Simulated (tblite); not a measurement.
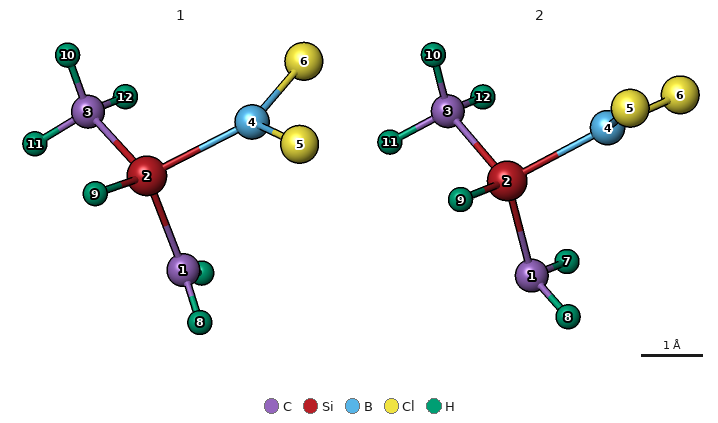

Two geometries of C2H6BCl2Si (multiplicity 2), drawn at one scale. One is the start of a relaxation, the other its converged end. A ball-and-stick model, seen at a tilt.

Method: GFN2-xTB geometry optimisation, gas phase (tblite 0.8.0). 

> Which geometry has the lower energy?

Structure 1 is the relaxed one. After 93 geometry steps the energy has fallen by 15.6 kcal/mol. The largest move after the best rigid fit is that of Cl5, 0.79 Å. By element the largest moves are Cl 0.79 Å, C 0.28 Å, H 0.23 Å, B 0.12 Å, Si 0.10 Å. Some distances before and after: B4–Cl6 1.849 → 1.719 Å, B4–Cl5 1.837 → 1.719 Å, Si2–B4 1.943 → 2.014 Å, Si2–C3 1.866 → 1.905 Å. Bond angles that change, for instance: Si2–C1–H7 110.2° → 122.3°, C1–Si2–B4 109.0° → 101.3°, H7–C1–H8 109.1° → 114.3°. Among other motions, groups turn about Si2–B4 by about 30°.

The GFN2-xTB geometry optimisation behind this (12 atoms in its input) took 1.1 s of wall time on one thread of Intel Xeon Platinum 8259CL, with a peak memory of 0.18 GiB. The host was shared with other jobs.
